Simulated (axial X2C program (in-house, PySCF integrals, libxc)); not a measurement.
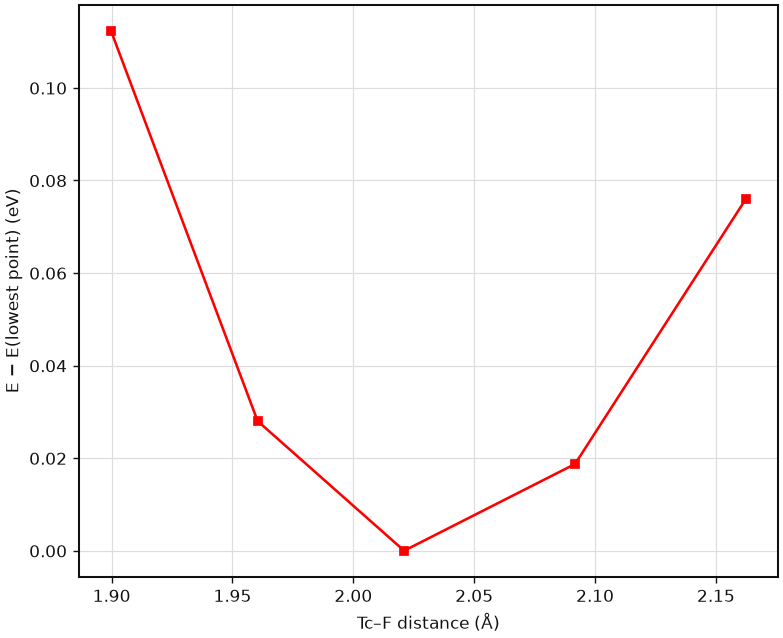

Fig. 1: Energy at 5 bond lengths, for one set of occupations held fixed; the line joins the points. A polynomial of degree 3 through 5 points gives rₑ = 2.029 Å, ωₑ = 428.0 cm⁻¹ and Bₑ = 0.2570 cm⁻¹. The minimum lies 2.09 eV below Tc + F⁻, each computed as one determinant at the same level.

# TcF⁻: relativistic diatomic calculation

- system: TcF⁻, single determinant with M_S = 5/2 and |Λ| = 2 (not the lowest found).
- method: PBE0, spin-free X2C-1e, Tc dyall-acv3z, F dyall-av3z (cores contracted) (axial X2C program (in-house, PySCF integrals, libxc))

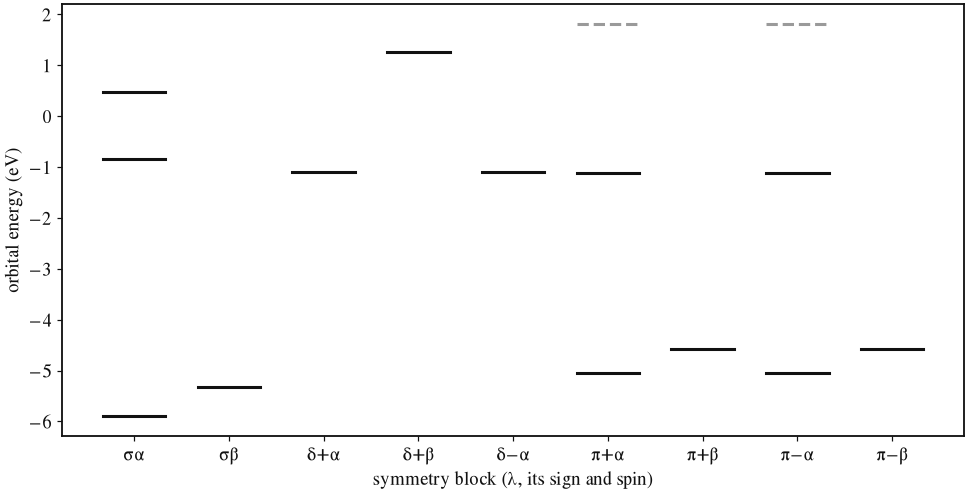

Fig. 2: Orbital energies near the frontier at 2.02 Å, filled (solid) and empty (dashed); a label such as π−α means λ = −1 and α spin. The highest filled orbital (δ+β; 100 % Tc d) lies at 1.25 eV, the lowest empty one (π+α; 100 % Tc p) at 1.81 eV. A filled level above zero is held only by the finite basis .

These pictures come from the run below.

**Input**
```
{"zs": [43, 9], "q": -1, "bas": ["dyall-acv3z", "dyall-av3z"], "levels": ["PBE0", "HF", "PBEsol"], "cc": true, "r0": 1.92, "thr": -2.0, "nmax": 90, "npts": 10, "nst": 2, "ntry": 6}
```

The line is the task of a batch: nuclear charges, charge, bases, the levels to run, a first guess of the distance and further settings. This report covers PBE0 without spin-orbit coupling. The log is that of the reference distance 2.021 Å, started from orbitals converged before.

Launched within a batch (the task file carries these settings):
```bash
python <driver script> task.json out
```

**The program's output**
```
spin-free X2C-1e  PBE0
basis functions 213  fitting functions 998  grid points 5079
iter        total energy     max residual
   1      -4384.977616327     5.97e-05
   2      -4384.977616381     5.56e-05
   3      -4384.977616417     2.90e-05
   4      -4384.977616422     2.23e-05
   5      -4384.977616425     7.92e-06
converged
one-electron -6263.47378101  Coulomb 1917.20155093  exact exchange -34.43005517  xc functional -105.60713752  nuclear repulsion 101.33180635
```

**The points of the curve**

| R (Å) | E (hartree) | dipole (D; origin at the first atom, positive when the second is positive) | highest filled (eV) | lowest empty (eV) |
| --- | --- | --- | --- | --- |
| 1.900 | −4384.973487 | 1.34 | 1.16 | 1.77 |
| 1.960 | −4384.976587 | 0.36 | 1.22 | 1.79 |
| 2.021 | −4384.977616 | −0.48 | 1.25 | 1.81 |
| 2.092 | −4384.976928 | −1.34 | 1.25 | 1.83 |
| 2.163 | −4384.974820 | −2.12 | 1.23 | 1.84 |

**Summary**

| quantity | value |
| --- | --- |
| outcome | converged; a filled level lies above zero |
| bond length rₑ | 2.029 Å |
| ωₑ | 428.0 cm⁻¹ |
| energy at the minimum | −4384.97763 hartree |
| depth below the fragments | 2.09 eV |
| largest ⟨S²⟩ along the curve | 8.76 |
| hardware | 1 thread of Arm Neoverse V1, 24 GiB of memory available, shared host |
| wall time | 7 s |
| peak memory | 1 GiB |

**Notes**

The highest filled level (PBE0, up to 1.25 eV) lies above zero. That is common for anions, where the functional's self-interaction leaves the outer electrons unbound; only the finite basis holds them, so such levels depend on it. Limits: 5 of the 10 points asked for were kept.
